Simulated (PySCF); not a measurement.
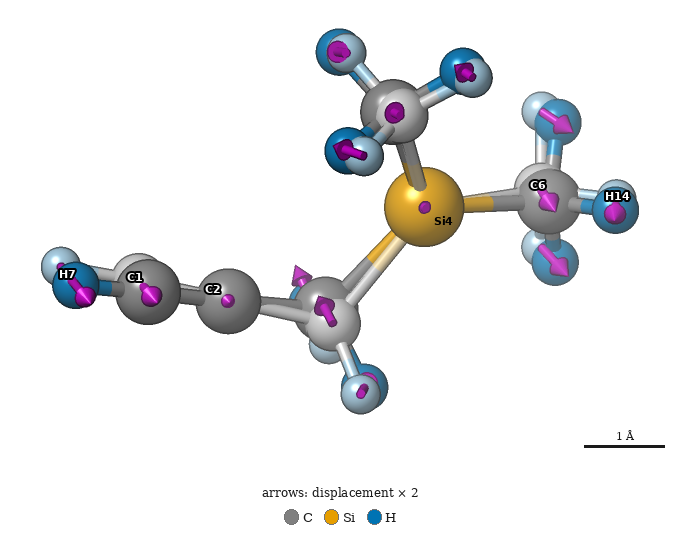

A relaxation of C5H9Si (charge +1). The starting structure is drawn faded, the final one solid; purple arrows show the displacements, magnified 2 times. The two geometries are superimposed by the best rigid fit.

Style: ball-and-stick. Shown from a free direction.

The start comes from GFN2-xTB.

Theory: PySCF 2.14.0, density-fitted response routines, PBE0-D3(BJ)/def2-SVP geometry optimisation, gas phase. 

Which element moves most?

Hydrogen: up to 0.67 Å, against 0.40 Å for carbon.

What did the optimiser do to the structure, and how much energy did it gain?

The energy falls by 4.29 kcal/mol in 13 geometry steps. The largest force component goes from 1.2 to 0.017 eV/Å. An H atom moves most after the best rigid fit: 0.67 Å. Largest moves by element: H 0.67 Å, C 0.40 Å, Si 0.08 Å. Some distances before and after: C–Si 1.878 → 1.823 Å, C–Si 1.898 → 1.852 Å, C–H 1.050 → 1.077 Å, C–H 1.090 → 1.105 Å. Bond angles that change, for instance: C–C–H 108.1° → 112.3°, Si–C–H 111.1° → 107.0°, C–C–H 108.5° → 112.3°. Among other motions, groups turn about C–Si by about 25°.

Cost: the PBE0-D3(BJ)/def2-SVP geometry optimisation behind this (15 atoms in its input) took 2.5 min on one thread (processor not recorded).
